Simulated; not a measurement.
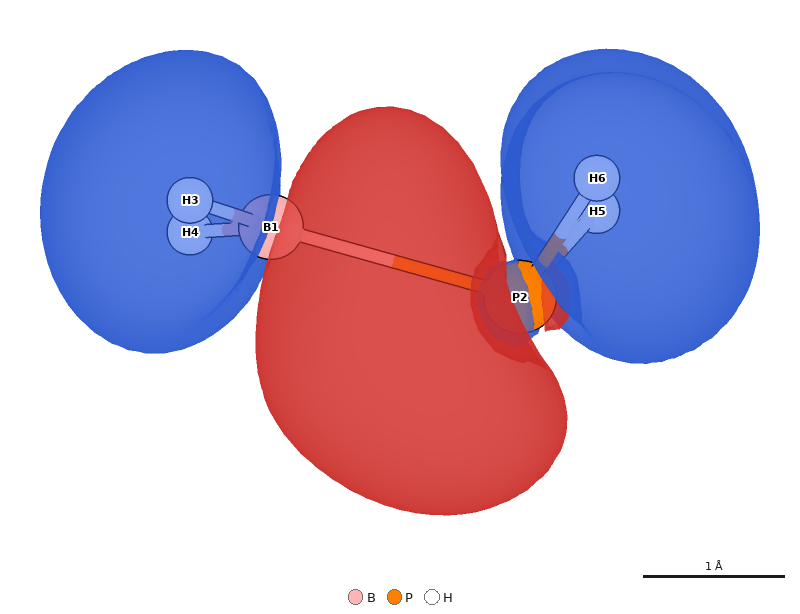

Figure 1: BH$_{4}$P. The HOMO−1 at ±0.08 Å⁻³ᐟ² (blue and red are the two phases), seen from one side.

Geometry: GFN2-xTB.

These are results of an electronic-structure code, isolated molecule in a Gaussian basis; Hartree-Fock, not measurements.

```yaml
atoms:
  - { symbol: B, position_ang: [0.0027, -0.8680, 0.1189] }
  - { symbol: P, position_ang: [0.3787, 0.9288, 0.2596] }
  - { symbol: H, position_ang: [-0.7775, -1.3512, 0.8429] }
  - { symbol: H, position_ang: [0.6592, -1.5409, -0.5759] }
  - { symbol: H, position_ang: [0.5991, 1.3191, -1.0437] }
  - { symbol: H, position_ang: [-0.8623, 1.5122, 0.3982] }
```

Where does this orbital lie, and at what energy?

Its weight (Hirshfeld) is mainly on P2 (about 45 %), B1 (about 30 %), H5 (about 5 %), H6 (about 5 %), H3 (about 5 %) and H4 (about 5 %). Its energy is −13.10 eV.

Run time: the run behind this (6 atoms in its input) needed 0.91 s of wall time on one thread of Arm Neoverse V2. The host was shared, so the time is rough. The program was a development build.
